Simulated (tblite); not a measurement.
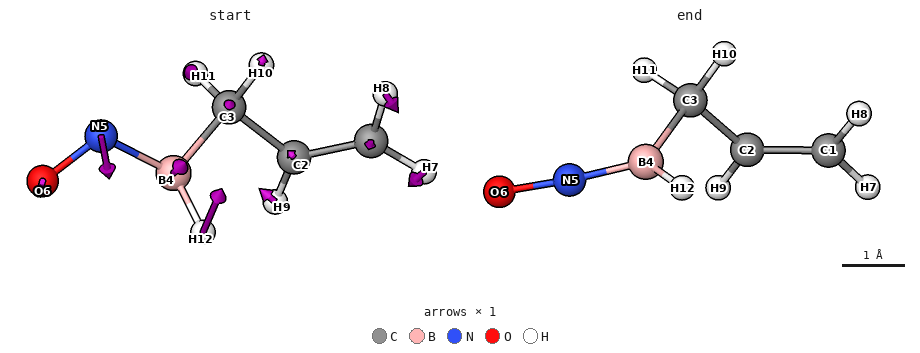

The structure of C3H6BNO before (left) and after (right) a relaxation, at one scale. The purple arrows give the displacements, at their true length.

A ball-and-stick model, seen at a tilt.

Method: GFN2-xTB geometry optimisation, gas phase (tblite 0.8.0). 

Q: Describe what moved and what it gained.

A: The atom that moves furthest after the best rigid fit is H12 (1.19 Å). By element the largest moves are H 1.19 Å, O 0.98 Å, N 0.91 Å, B 0.54 Å, C 0.20 Å. Near-neighbour distances that change, for instance: B4–N5 1.523 → 1.296 Å, C3–B4 1.599 → 1.640 Å, C2–C3 1.523 → 1.484 Å, C1–H8 1.112 → 1.078 Å. Bond angles that change, for instance: B4–N5–O6 114.2° → 174.4°, C1–C2–C3 115.6° → 124.3°, N5–B4–H12 115.3° → 123.7°. After 112 geometry steps the energy has fallen by 1.889 eV. Cost: 0.76 s on 1 thread of Arm Neoverse N1 (shared host).
